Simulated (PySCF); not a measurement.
C7H5P (SMILES C#Cc1ccpcc1)

```yaml
atoms:
  - { symbol: C, position_ang: [3.0227, -0.4269, -0.4145] }
  - { symbol: C, position_ang: [1.8443, -0.2594, -0.2536] }
  - { symbol: C, position_ang: [0.4560, -0.0635, -0.0637] }
  - { symbol: C, position_ang: [-0.0756, 1.2181, -0.2247] }
  - { symbol: C, position_ang: [-1.4093, 1.5106, -0.0631] }
  - { symbol: P, position_ang: [-2.6523, 0.3724, 0.3572] }
  - { symbol: C, position_ang: [-1.6978, -1.0733, 0.4827] }
  - { symbol: C, position_ang: [-0.3406, -1.1582, 0.2797] }
  - { symbol: H, position_ang: [4.0521, -0.5730, -0.5543] }
  - { symbol: H, position_ang: [0.6089, 2.0148, -0.4896] }
  - { symbol: H, position_ang: [-1.7286, 2.5358, -0.2077] }
  - { symbol: H, position_ang: [-2.2325, -1.9784, 0.7452] }
  - { symbol: H, position_ang: [0.1482, -2.1187, 0.3886] }
```

Geometry: GFN2-xTB.

All numbers below come from PBE0/pcSseg-1, SCF density, gas phase, non-relativistic (PySCF 2.14.0).

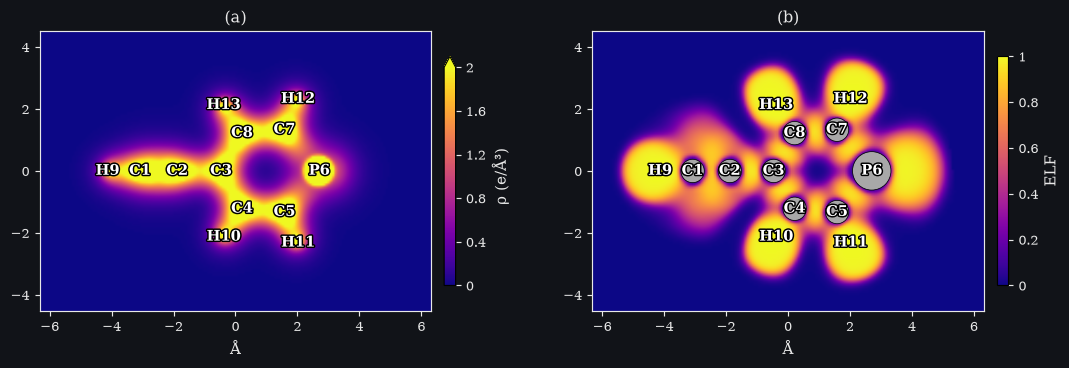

Figure 1. (a) electron density; (b) electron localisation function on the molecular plane. Grey discs cover the atomic cores in the ELF map.

**Read the bonding off the picture.**

- The plane passes through C, P and H nuclei.
- C–C (1.20 Å): ρ is about 2.7 e/Å³ halfway; the ELF peaks at about 0.85 between the atoms; a multiple bond.
- C–P (1.74 Å): ρ at the midpoint is about 1.3 e/Å³; the ELF peaks at about 0.95 between the atoms; a covalent bond.
- C–H (1.05 Å): ρ is about 2.1 e/Å³ halfway; the ELF climbs to about 1 towards the hydrogen, as it does in any bond to H (a covalent bond by its length).
- C–C (1.37 Å): ρ at the midpoint is about 2.1 e/Å³; the ELF peaks at about 0.95 between the atoms (a covalent bond).
- The ELF also peaks beside P6, away from the bonds: lone-pair regions.

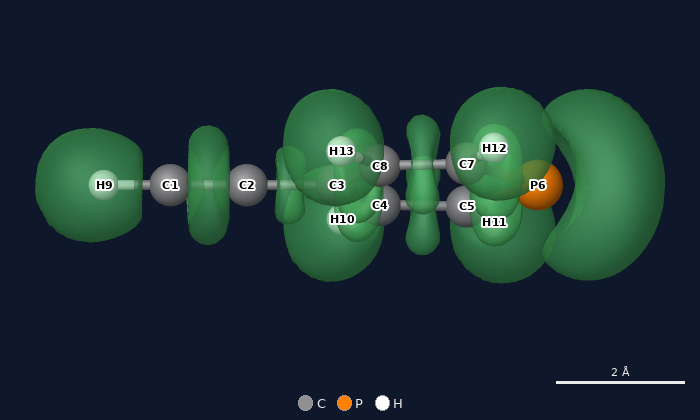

Figure 2. Isosurface of the electron localisation function at 0.8 (green), seen from one side. Only the valence region is drawn (cores and ρ < 0.01 e/Å³ removed).

**Where are the electrons localised?**

At this value the surface marks out six regions between bonded C–C atoms (shared pairs), two regions between bonded C–P atoms (shared pairs), five regions around hydrogen nuclei and one lobe on P, pointing away from the bonds (lone pairs).

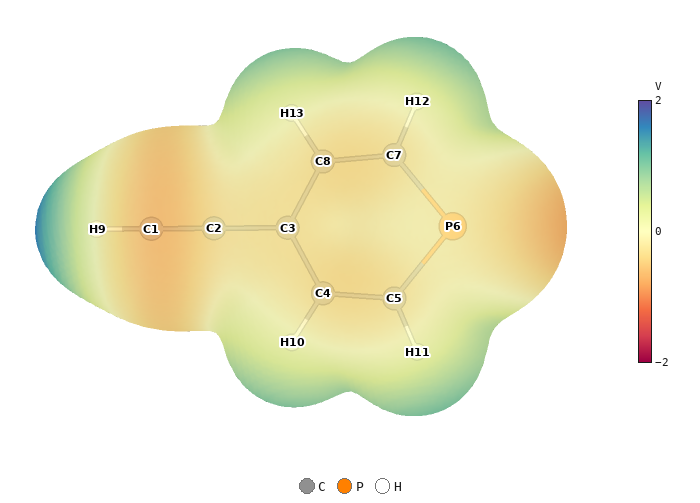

Figure 3. The molecular electrostatic potential painted on the density surface at 0.002 e/bohr³, seen at a tilt; the colour scale runs from red (negative) to blue (positive).

**Which sites attract a positive test charge, and which a negative one?**

A positive charge is drawn to the negative regions and a negative charge to the positive ones. The most negative region (about −0.7 V, or −16 kcal/mol for a unit charge) lies over C1, C2 and P6, the most positive (about +1.6 V, or +37 kcal/mol for a unit charge) over H9.

Cost: the PBE0/pcSseg-1 NMR shielding run behind this (13 atoms in its input) took 31 s of wall time on one thread of Arm Neoverse V1, with a peak memory of 0.93 GiB. The host was shared with other jobs.
